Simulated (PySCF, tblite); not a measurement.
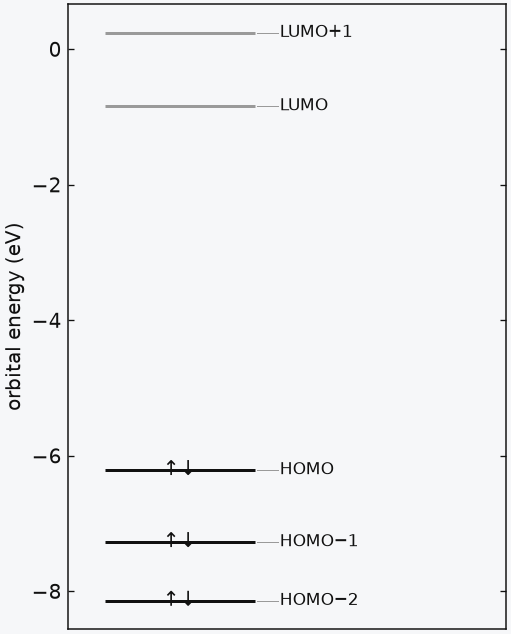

Kohn-Sham orbital energies near the frontier, B3LYP/def2-SVPD, PySCF, at a GFN2-xTB geometry (a minimum by its frequencies), isolated molecule; empty levels in grey, levels within 0.03 eV side by side.

### Which molecule has this level scheme?
A. C₄H₉BN₂Si, SMILES B1N[C@@H]2C=C[SiH2]N1C2
B. C₄H₉BN₂Si, SMILES BN1[SiH2]NC[C@@H]1C#C
C. C₄H₉BN₂Si, SMILES CC#[N+][BH2-][Si@@H](C)C#N

Option A. HOMO −6.21 eV, LUMO −0.84 eV, separation 5.37 eV.

Note: the tight-binding geometry is rougher than a DFT one and adds to the error; empty levels above zero depend strongly on the basis.
